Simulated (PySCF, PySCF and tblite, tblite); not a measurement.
# C₇H₁₁NS: a path driven as rotation about a bond, and NMR exchange

How fast is rotation about a bond in C₇H₁₁NS (`C#CC(=S)N(C)C(C)C`), and when do the exchanging lines merge?

Programs: PySCF 2.14.0 with density-fitted response routines of our own, and tblite 0.8.0. All values are computed, except where a source is named. Atoms count from 0 throughout.

## (1) The molecule as given

20 atoms, charge 0, multiplicity 1; geometry from: force field or distance geometry start.

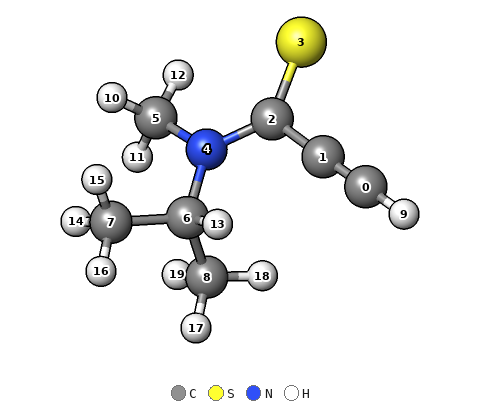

The starting geometry (carbon grey, sulfur yellow, nitrogen blue, hydrogen white), atoms numbered.

## (2) GFN2-xTB relaxation, start minimum

The job: settings as JSON, then the geometry in Å.

```
{"job": {"xc": "GFN2-xTB", "basis": "xTB", "kind": "relax"}, "charge": 0, "multiplicity": 1}
C      0.817800     3.243600     0.692500
C      1.164500     2.103800     0.669700
C      1.614700     0.711900     0.672300
S      3.140000     0.523200     1.299800
N      0.760500    -0.278200     0.156500
C      1.089600    -1.701200     0.247300
C     -0.558700     0.070700    -0.435000
C     -0.939400    -0.797900    -1.626900
C     -1.645000     0.017800     0.643000
H      0.496300     4.264500     0.715000
H      1.318900    -2.080600    -0.752600
H      0.235600    -2.245800     0.665300
H      1.946500    -1.896100     0.905000
H     -0.507900     1.094000    -0.810200
H     -1.118700    -1.837100    -1.343100
H     -0.161800    -0.782200    -2.380800
H     -1.867500    -0.430000    -2.088200
H     -2.613300     0.340900     0.232100
H     -1.404600     0.679200     1.490000
H     -1.772700    -0.989800     1.045400
```

Launch:

```sh
OMP_NUM_THREADS=1 python ens_run.py task.json out
```

One launch serves the whole session.

Standard output:

```text
step      E/eV     max force
  0    -726.37270    2.808
  1    -726.35795    5.499
  2    -726.50397    0.776
  3    -726.54052    0.799
  4    -726.59082    0.948
  5    -726.61880    0.441
  6    -726.63304    0.294
  7    -726.64459    0.252
  8    -726.64956    0.155
  9    -726.65266    0.119
 10    -726.65479    0.125
 11    -726.65673    0.129
 12    -726.65861    0.113
 13    -726.66042    0.105
 14    -726.66173    0.068
 15    -726.66244    0.055
 16    -726.66285    0.037
 17    -726.66316    0.033
 18    -726.66339    0.039
 19    -726.66357    0.038
 20    -726.66372    0.028
 21    -726.66386    0.032
 22    -726.66398    0.030
 23    -726.66409    0.026
 24    -726.66421    0.026
 25    -726.66436    0.029
 26    -726.66452    0.033
 27    -726.66467    0.027
 28    -726.66481    0.030
 29    -726.66497    0.038
 30    -726.66514    0.038
 31    -726.66530    0.030
 32    -726.66541    0.032
 33    -726.66552    0.032
 34    -726.66566    0.039
 35    -726.66581    0.038
 36    -726.66595    0.024
 37    -726.66607    0.024
 38    -726.66616    0.027
 39    -726.66625    0.029
 40    -726.66633    0.023
 41    -726.66642    0.021
 42    -726.66652    0.024
 43    -726.66665    0.029
 44    -726.66677    0.026
 45    -726.66687    0.022
 46    -726.66694    0.021
 47    -726.66704    0.022
 48    -726.66717    0.029
 49    -726.66730    0.028
 50    -726.66741    0.024
 51    -726.66750    0.020
 52    -726.66760    0.031
 53    -726.66773    0.032
 54    -726.66787    0.025
 55    -726.66797    0.023
 56    -726.66808    0.021
 57    -726.66823    0.036
 58    -726.66848    0.046
 59    -726.66880    0.040
 60    -726.66909    0.035
 61    -726.66933    0.030
 62    -726.66957    0.035
 63    -726.66984    0.038
 64    -726.67009    0.038
 65    -726.67026    0.082
 66    -726.67039    0.111
 67    -726.67056    0.047
 68    -726.67077    0.033
 69    -726.67086    0.030
 70    -726.67095    0.017
 71    -726.67101    0.019
 72    -726.67111    0.029
 73    -726.67123    0.031
 74    -726.67133    0.024
 75    -726.67145    0.023
 76    -726.67159    0.023
 77    -726.67172    0.028
 78    -726.67180    0.024
 79    -726.67187    0.022
 80    -726.67195    0.026
 81    -726.67208    0.034
 82    -726.67225    0.039
 83    -726.67242    0.032
 84    -726.67256    0.037
 85    -726.67271    0.034
 86    -726.67287    0.029
 87    -726.67302    0.028
 88    -726.67313    0.025
 89    -726.67320    0.027
 90    -726.67327    0.028
 91    -726.67335    0.022
 92    -726.67341    0.014
 93    -726.67345    0.012
 94    -726.67348    0.012
 95    -726.67351    0.013
 96    -726.67355    0.013
 97    -726.67359    0.013
 98    -726.67363    0.018
 99    -726.67368    0.019
100    -726.67374    0.020
101    -726.67383    0.021
102    -726.67393    0.017
103    -726.67402    0.026
104    -726.67409    0.026
105    -726.67416    0.022
106    -726.67424    0.021
107    -726.67435    0.024
108    -726.67443    0.025
109    -726.67448    0.018
110    -726.67451    0.012
111    -726.67453    0.013
112    -726.67455    0.010
113    -726.67457    0.009
114    -726.67458    0.008
115    -726.67460    0.007
116    -726.67461    0.008
117    -726.67463    0.007
118    -726.67464    0.008
119    -726.67464    0.007
120    -726.67465    0.007
121    -726.67466    0.007
122    -726.67467    0.008
123    -726.67468    0.008
124    -726.67469    0.008
125    -726.67470    0.006
126    -726.67471    0.006
127    -726.67472    0.007
128    -726.67472    0.008
129    -726.67473    0.012
130    -726.67474    0.022
131    -726.67475    0.008
132    -726.67476    0.011
133    -726.67477    0.009
134    -726.67477    0.006
135    -726.67478    0.006
136    -726.67479    0.007
137    -726.67480    0.007
138    -726.67481    0.009
139    -726.67483    0.010
140    -726.67484    0.011
141    -726.67486    0.010
142    -726.67488    0.010
143    -726.67490    0.014
144    -726.67494    0.014
145    -726.67497    0.040
146    -726.67503    0.018
147    -726.67510    0.018
148    -726.67496    0.098
149    -726.67525    0.026
150    -726.67533    0.017
151    -726.66005    0.591
152    -726.67538    0.013
153    -726.67542    0.012
154    -726.67559    0.033
155    -726.67564    0.018
156    -726.67570    0.013
157    -726.67585    0.031
158    -726.67590    0.026
159    -726.67598    0.025
160    -726.67605    0.021
161    -726.67599    0.068
162    -726.67615    0.023
163    -726.67620    0.017
164    -726.67626    0.031
165    -726.67629    0.011
166    -726.67631    0.010
167    -726.67637    0.023
168    -726.67640    0.011
169    -726.67643    0.012
170    -726.67647    0.012
171    -726.67651    0.013
172    -726.67654    0.014
173    -726.67658    0.011
174    -726.67660    0.022
175    -726.67662    0.011
176    -726.67663    0.009
177    -726.67666    0.008
178    -726.67667    0.008
179    -726.67668    0.007
180    -726.67670    0.008
181    -726.67671    0.007
182    -726.67672    0.006
183    -726.67673    0.005
184    -726.67673    0.004
185    -726.67673    0.005
186    -726.67674    0.004
187    -726.67674    0.003
188    -726.67674    0.003
189    -726.67674    0.003
190    -726.67674    0.002
```

The energy fell by 0.304 eV, and the atoms moved 0.51 Å (root mean square).

## (3) Relaxed scan, rotation

The job: settings as JSON, then the geometry in Å.

```
{"job": {"xc": "GFN2-xTB", "basis": "xTB", "coordinate": [["t", [1, 2, 4, 5], 0.25], ["t", [1, 2, 4, 6], 0.25], ["t", [3, 2, 4, 5], 0.25], ["t", [3, 2, 4, 6], 0.25]], "kind": "drive"}, "charge": 0, "multiplicity": 1}
C      1.113947     3.266490     0.214839
C      1.238232     2.074547     0.321406
C      1.560224     0.711161     0.504637
S      3.085078     0.359683     1.051522
N      0.649123    -0.235403     0.238147
C      1.030306    -1.610848     0.439712
C     -0.684920     0.085617    -0.239679
C     -0.920777    -0.493877    -1.635193
C     -1.749581    -0.378620     0.755362
H      0.984194     4.302874     0.113978
H      1.894907    -1.855116    -0.182688
H      0.205459    -2.268943     0.188912
H      1.320761    -1.770212     1.481204
H     -0.729906     1.178531    -0.307876
H     -0.937270    -1.580618    -1.618155
H     -0.135976    -0.168355    -2.313973
H     -1.875800    -0.144691    -2.018135
H     -2.724649    -0.016560     0.440877
H     -1.536343     0.018094     1.745241
H     -1.792156    -1.463073     0.816827
```

Standard output:

```text
point  coordinate     E/eV
  0    104.100     -726.63282
  1    118.400     -726.50727
  2    133.000     -726.32028
  3    148.000     -726.10763
  4    163.400     -725.90719
  5    179.700     -725.79003
  6    196.400     -725.88600
  7    212.000     -726.10706
  8    226.800     -726.33690
  9    241.200     -726.51465
 10    255.600     -726.62140
 11    269.900     -726.65652
```

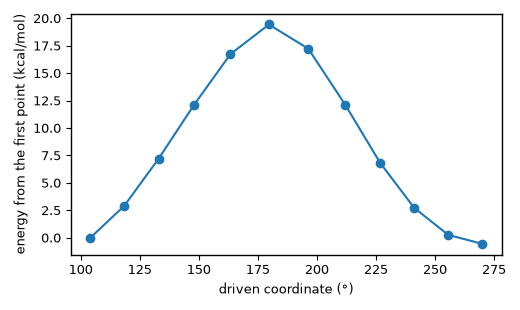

Energy along the scan.

## (4) Nudged elastic band, leg 1

Changed since step 3:

```diff
@@ -1,2 +1,2 @@
-{"job": {"xc": "GFN2-xTB", "basis": "xTB", "coordinate": [["t", [1, 2, 4, 5], 0.25], ["t", [1, 2, 4, 6], 0.25], ["t", [3, 2, 4, 5], 0.25], ["t", [3, 2, 4, 6], 0.25]], "kind": "drive"}, "charge": 0, "multiplicity": 1}
+{"job": {"xc": "GFN2-xTB", "basis": "xTB", "kind": "neb"}, "charge": 0, "multiplicity": 1}
 C      1.113947     3.266490     0.214839
```

Standard output:

```text
image   E - E0 / eV
  0       0.0000
  1       0.1665
  2       0.5601
  3       0.8936
  4       0.3760
  5       0.0630
  6       0.0085
```

The run did not converge, so its numbers are no properties of the molecule.

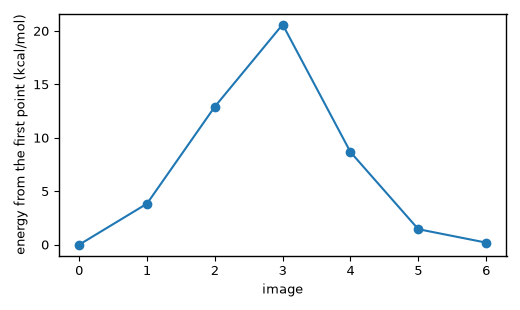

Energy along the band.

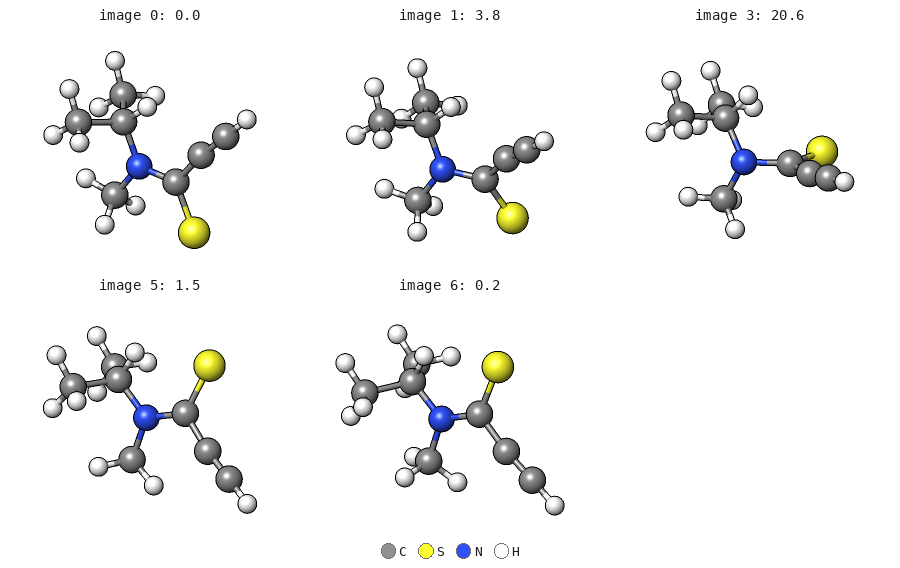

Images along the band, with energies in kcal/mol.

## (5) Saddle search, leg 1

The job: settings as JSON, then the geometry in Å.

```
{"job": {"xc": "GFN2-xTB", "basis": "xTB", "kind": "saddle"}, "charge": 0, "multiplicity": 1}
C      1.744964     3.132479     1.311921
C      1.539734     2.128982     0.677029
C      1.343282     0.977240    -0.102151
S      2.246414     0.763233    -1.456797
N      0.371193     0.082501     0.385179
C      0.964308    -1.162278     0.839866
C     -0.827004    -0.019700    -0.455603
C     -0.697122    -0.959993    -1.655618
C     -2.013933    -0.416080     0.424717
H      1.920901     4.000528     1.875924
H      1.473409    -1.717296     0.040772
H      0.186147    -1.783809     1.275790
H      1.693923    -0.926805     1.616621
H     -1.004368     0.998622    -0.826889
H     -0.590345    -1.992230    -1.330504
H      0.164077    -0.691573    -2.263118
H     -1.588884    -0.882238    -2.272711
H     -2.944401    -0.201956    -0.095152
H     -1.991670     0.148615     1.353402
H     -1.990623    -1.478245     0.657322
```

Standard output:

```text
step      E/eV     max force
  0    -725.79003   0.0433
  1    -725.79211   0.0912
  2    -725.79087   0.0192
  3    -725.79210   0.0489
  4    -725.79135   0.0136
  5    -725.79204   0.0151
  6    -725.79271   0.0071
  7    -725.79330   0.0175
  8    -725.79351   0.0146
  9    -725.79352   0.0022
lowest wavenumbers (cm-1): -124.1 69.8 112.7 132.2 167.8 197.2
```

Point group C1; 1 imaginary mode, 124i cm⁻¹, carried by S3, C5, C1, C7. It was not shown to link both ends.

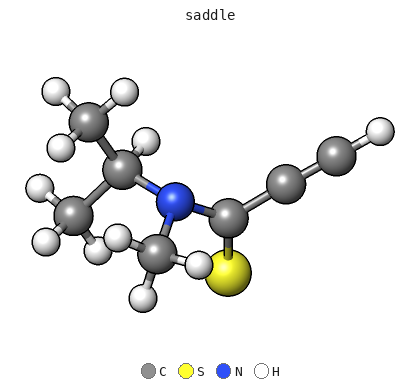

The saddle point.

## (6) Saddle search, leg 1

The job: settings as JSON, then the geometry in Å.

```
{"job": {"xc": "GFN2-xTB", "basis": "xTB", "kind": "saddle"}, "charge": 0, "multiplicity": 1}
C      1.750238     3.124484     1.288759
C      1.599019     2.083645     0.700143
C      1.365350     0.960116    -0.109647
S      2.156212     0.840299    -1.544324
N      0.399071     0.060376     0.370902
C      0.963939    -1.182312     0.858317
C     -0.806318    -0.025928    -0.457496
C     -0.722361    -0.966132    -1.660419
C     -1.983396    -0.394750     0.447215
H      1.875808     4.027289     1.809765
H      1.480742    -1.752658     0.074715
H      0.167999    -1.790779     1.280086
H      1.679719    -0.952501     1.648857
H     -0.969373     0.995561    -0.825232
H     -0.620714    -2.000706    -1.342250
H      0.122530    -0.706111    -2.293496
H     -1.631734    -0.872972    -2.249135
H     -2.919265    -0.166238    -0.054901
H     -1.931948     0.174465     1.371778
H     -1.975517    -1.455149     0.686363
```

Standard output:

```text
step      E/eV     max force
  0    -725.78315   0.0497
  1    -725.79115   0.2107
  2    -725.78751   0.0348
  3    -725.79150   0.1179
  4    -725.78950   0.0248
  5    -725.79136   0.0336
  6    -725.79243   0.0244
  7    -725.79317   0.0246
  8    -725.79348   0.0114
  9    -725.79351   0.0171
 10    -725.79349   0.0156
 11    -725.79352   0.0010
lowest wavenumbers (cm-1): -124.1 69.8 112.7 132.2 167.6 197.2
```

Point group C1; 1 imaginary mode, 124i cm⁻¹, carried by S3, C5, C1, C7. It was not shown to link both ends.

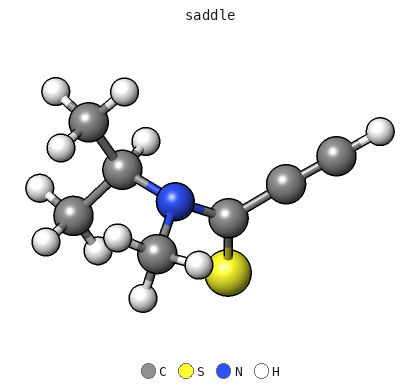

The saddle point.

## (7) Saddle search, other pyramid

The job: settings as JSON, then the geometry in Å.

```
{"job": {"xc": "GFN2-xTB", "basis": "xTB", "kind": "saddle"}, "charge": 0, "multiplicity": 1}
C      1.727069     3.113976     1.375151
C      1.527124     2.127146     0.713459
C      1.332199     0.997503    -0.097498
S      2.203692     0.842897    -1.480434
N      0.380033     0.074537     0.375670
C     -0.967616     0.610257     0.328704
C      0.776692    -0.602476     1.615951
C      0.418313     0.146976     2.900409
C      0.181278    -2.010329     1.614753
H      1.894945     3.970729     1.958693
H     -1.095423     1.509262     0.945465
H     -1.663341    -0.156829     0.658595
H     -1.198517     0.864431    -0.706771
H      1.868859    -0.697754     1.560816
H     -0.659350     0.189231     3.038292
H      0.811324     1.160798     2.876317
H      0.854424    -0.368359     3.752379
H      0.618103    -2.593983     2.420743
H      0.391716    -2.501840     0.668651
H     -0.895442    -1.979017     1.759935
```

Standard output:

```text
step      E/eV     max force
  0    -725.69755   0.5764
  1    -725.73736   0.2879
  2    -725.75010   0.0667
  3    -725.75056   0.0196
  4    -725.75058   0.0249
  5    -725.75058   0.0146
  6    -725.75059   0.0000
lowest wavenumbers (cm-1): -125.5 66.8 111.4 129.0 161.5 190.3
```

Point group C1; 1 imaginary mode, 126i cm⁻¹, carried by S3, C1, C5, C7. It was not shown to link both ends.

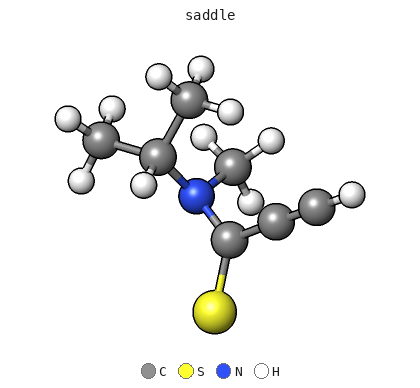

The saddle point.

## (8) Shieldings, start: PBE0/pcSseg-1 in cyclohexane

The job: settings as JSON, then the geometry in Å.

```
{"job": {"kind": "nmr", "xc": "PBE0", "basis": "pcSseg-1", "solvent": "cyclohexane", "pop": false}, "charge": 0, "multiplicity": 1}
C      1.113947     3.266490     0.214839
C      1.238232     2.074547     0.321406
C      1.560224     0.711161     0.504637
S      3.085078     0.359683     1.051522
N      0.649123    -0.235403     0.238147
C      1.030306    -1.610848     0.439712
C     -0.684920     0.085617    -0.239679
C     -0.920777    -0.493877    -1.635193
C     -1.749581    -0.378620     0.755362
H      0.984194     4.302874     0.113978
H      1.894907    -1.855116    -0.182688
H      0.205459    -2.268943     0.188912
H      1.320761    -1.770212     1.481204
H     -0.729906     1.178531    -0.307876
H     -0.937270    -1.580618    -1.618155
H     -0.135976    -0.168355    -2.313973
H     -1.875800    -0.144691    -2.018135
H     -2.724649    -0.016560     0.440877
H     -1.536343     0.018094     1.745241
H     -1.792156    -1.463073     0.816827
```

Standard output:

```text
coarse grid: 17112 points
cycle   1  E = -725.5064234929  dE =  1.255e+00  |g| = 5.483e-01  |ddm| = 4.144e+00
cycle   2  E = -725.3866070454  dE =  1.198e-01  |g| = 8.998e-01  |ddm| = 1.577e+00
cycle   3  E = -725.5790193665  dE = -1.924e-01  |g| = 2.009e-01  |ddm| = 1.142e+00
cycle   4  E = -725.5887481447  dE = -9.729e-03  |g| = 6.073e-02  |ddm| = 2.776e-01
cycle   5  E = -725.5894540290  dE = -7.059e-04  |g| = 2.884e-02  |ddm| = 6.039e-02
cycle   6  E = -725.5896504180  dE = -1.964e-04  |g| = 7.755e-03  |ddm| = 3.065e-02
cycle   7  E = -725.5896652729  dE = -1.485e-05  |g| = 2.610e-03  |ddm| = 9.059e-03
cycle   8  E = -725.5896667114  dE = -1.439e-06  |g| = 6.580e-04  |ddm| = 2.904e-03
final grid: 160288 points
cycle   9  E = -725.6467921315  dE = -5.790e-05  |g| = 1.074e-02  |ddm| = 7.411e-02
cycle  10  E = -725.6467415966  dE =  5.053e-05  |g| = 1.705e-02  |ddm| = 3.246e-02
cycle  11  E = -725.6468203968  dE = -7.880e-05  |g| = 3.601e-03  |ddm| = 2.349e-02
cycle  12  E = -725.6468233471  dE = -2.950e-06  |g| = 4.903e-04  |ddm| = 3.375e-03
cycle  13  E = -725.6468233859  dE = -3.880e-08  |g| = 3.203e-04  |ddm| = 7.287e-04
cycle  14  E = -725.6468234103  dE = -2.434e-08  |g| = 8.125e-05  |ddm| = 2.704e-04
cycle  15  E = -725.6468234117  dE = -1.436e-09  |g| = 3.146e-05  |ddm| = 9.862e-05
cycle  16  E = -725.6468234119  dE = -2.015e-10  |g| = 6.253e-06  |ddm| = 2.793e-05
converged SCF energy = -725.6468234119

GIAO shielding tensors (ppm)
atom      isotropic    diamagn.    paramagn.     s11        s22        s33       span
  0 C       85.416     258.287    -172.871     27.103     48.195    180.950    153.847
  1 C      106.315     253.097    -146.782     -3.707     16.364    306.289    309.996
  2 C        2.395     249.011    -246.616   -125.619     23.463    109.340    234.960
  3 S       74.448    1054.845    -980.397   -416.511     31.709    608.146   1024.657
  4 N       67.612     333.121    -265.509    -97.695    129.684    170.845    268.539
  5 C      151.194     245.418     -94.224    131.760    154.223    167.598     35.838
  6 C      129.050     244.161    -115.111    105.781    120.761    160.610     54.829
  7 C      164.934     248.462     -83.528    147.521    159.248    188.034     40.513
  8 C      164.889     248.476     -83.587    147.413    159.215    188.039     40.626
  9 H       27.760      33.967      -6.207     24.041     24.267     34.973     10.932
 10 H       28.341      28.779      -0.439     24.031     26.166     34.824     10.793
 11 H       28.568      31.218      -2.650     23.643     29.738     32.323      8.680
 12 H       28.329      28.775      -0.446     24.006     26.174     34.806     10.799
 13 H       26.587      33.382      -6.795     22.090     25.501     32.170     10.080
 14 H       30.370      31.104      -0.734     26.434     29.810     34.866      8.431
 15 H       30.488      30.735      -0.247     26.210     28.620     36.634     10.424
 16 H       30.535      30.031       0.504     26.470     27.576     37.559     11.090
 17 H       30.524      30.024       0.500     26.462     27.562     37.548     11.086
 18 H       30.493      30.736      -0.242     26.233     28.616     36.630     10.397
 19 H       30.365      31.096      -0.731     26.448     29.778     34.870      8.422
```

Wall time 39 s (1 thread of Arm Neoverse V1, shared host); peak memory 1.1 GiB.

This run: HOMO -6.10 eV, LUMO -1.64 eV; dipole 5.73 D.

[end of part 1 of 2]
